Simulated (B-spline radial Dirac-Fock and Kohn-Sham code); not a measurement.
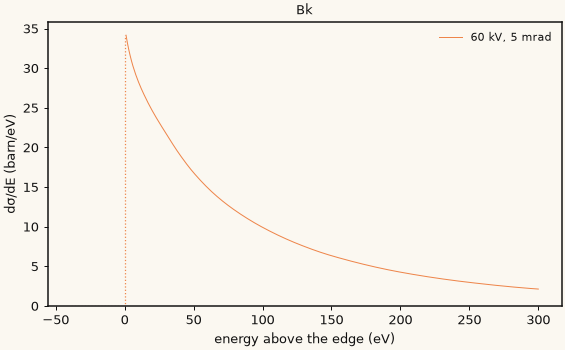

**Figure.** Energy-differential cross section of an inner-shell edge in electron energy loss, for the beam voltage and collection angle in the key. It refers to atomic Bk, O3 (5p3/2) edge at 237.0 eV. Computed with a radial B-spline solver: the first Born approximation on oscillator strengths in a Dirac–Hartree–Slater potential with a Latter tail, continuum alone (no white lines or fine structure).

The spectrum shows a saw-tooth edge that is largest at threshold: 34 b/eV just above threshold, 34 b/eV at most and 2.1 b/eV 300 eV higher, for 60 kV, 5 mrad. Integrated over the first 100 eV that is 1840 b.
